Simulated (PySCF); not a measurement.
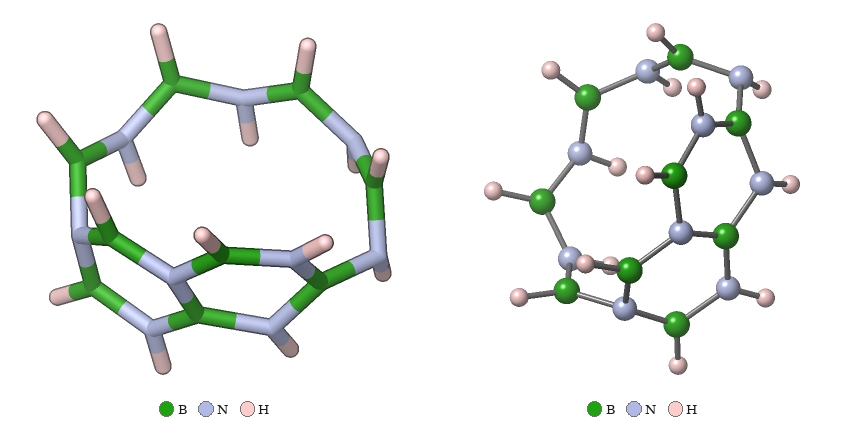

The same structure drawn twice, from different directions.

Geometry: a frame of a GFN2-xTB molecular-dynamics simulation, not a minimum.

Identify the structure.

The molecule is B9H14N9. Its SMILES string is `B1NBNBN2BNB3NB(NBN1)NBN3B2`. Independent rings (smallest set): 2 of 6 members, 1 of 14 members. Among its groups: B–H bond.

Timing: the run behind this (32 atoms in its input) took 24 s of wall time on one thread of Arm Neoverse V2, with a peak memory of 0.59 GiB. The host was shared with other jobs, which can slow a run.
